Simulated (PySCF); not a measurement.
**C₃H₇P: density, localisation and related maps**

The calculation's input:

```
{"job": {"kind": "nmr", "xc": "PBE0", "basis": "pcSseg-1"}, "charge": 0, "multiplicity": 1}
C      1.298042     0.175449    -0.157428
C      0.004315     0.096941     0.610606
C     -1.128093    -0.733959     0.084404
P     -1.480487     1.082220     0.094515
H      1.110963     0.173135    -1.230041
H      1.925565    -0.682772     0.083848
H      1.845542     1.081177     0.097350
H      0.142455     0.060943     1.688068
H     -1.686184    -1.331753     0.793468
H     -1.002184    -1.211548    -0.877494
H     -1.024510     1.292839    -1.213259
```

Run with:

```sh
OMP_NUM_THREADS=1 python probes_run.py task.json out
```

Geometry: GFN2-xTB.

The calculation used PySCF, PBE0/pcSseg-1, SCF density, gas phase, non-relativistic.

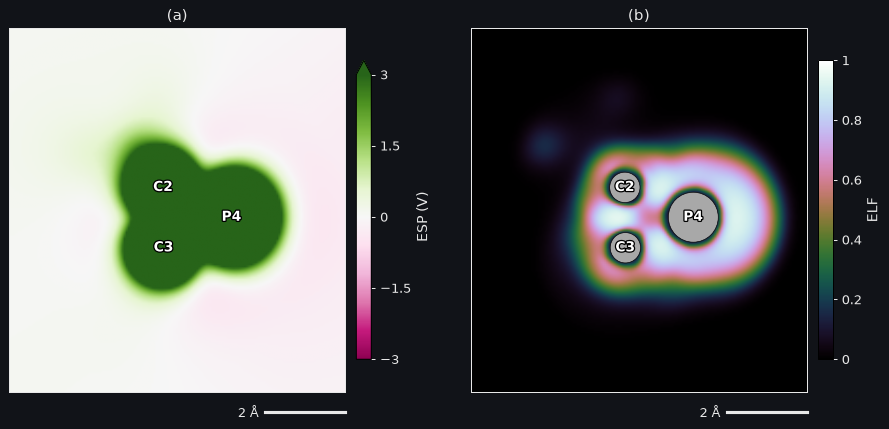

Figure 1. (a) molecular electrostatic potential; (b) ELF on the plane of atoms C2, P4 and C3. Grey discs cover the atomic cores in the ELF map.

What does the map show?

Answer.
- The plane passes through C and P nuclei.
- C–C (1.50 Å): the ELF peaks at about 0.90 between the atoms; a covalent bond.
- C–P (1.85 Å): the ELF peaks at about 0.85 between the atoms: localised, covalent bonding.
- The ELF also peaks beside P4, away from the bonds: lone-pair regions.
- Outside the dense part of the molecule the potential is most negative (−0.4 V) near P4.

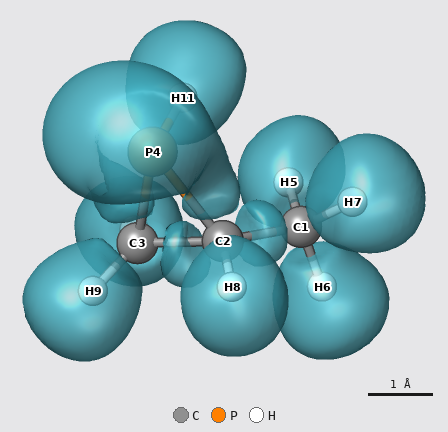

Figure 2. Isosurface of the electron localisation function at 0.75 (cyan), seen at an oblique angle. Core shells and regions of very low density are left out.

Where are the electrons localised?

Answer. The ELF exceeds this value in two regions between bonded C–C atoms (shared pairs), seven regions around hydrogen nuclei and one region on P in which the atom's valence shell and bonds are merged.

Time and hardware: the PBE0/pcSseg-1 NMR shielding run behind this (11 atoms in its input) took 7.6 s of wall time on one thread of Arm Neoverse V2, with a peak memory of 0.5 GiB. The host was shared with other jobs, which can slow a run.
